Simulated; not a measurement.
# States layer by layer in La/Ti(0001)

The density of states of La/Ti(0001), projected onto the atoms of each layer (PBE, 6 × 6 k-points in the plane). Symbols along the top name the layers, the dashed line is the Fermi level. The brightest or darkest 1 % of values share one colour.

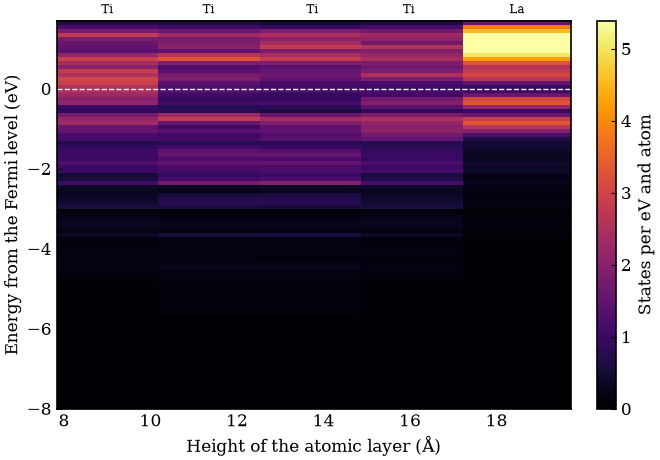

Within 1 eV of the Fermi level the La layer at 18.5 Å (one atom a cell, where full layers have four) has the most states, 3.09 per eV and atom, and the Ti layer at 13.7 Å the fewest, 1.50. There is one La atom to 30.1 Å² of surface. La sits on the upper face alone, in fcc hollows; whether it would rather sit elsewhere isn't told here. The lower face is bare. Only some of the empty bands were computed, so the map stops below the last of them and may lack states near its top.

Cost of the run (relaxation of atoms and DOS, PBE, LaTi16, 17 atoms, k-mesh 6×6×1, cutoff 420 eV): 4.1 min of wall time on 4 threads of Arm Neoverse V1, shared host.
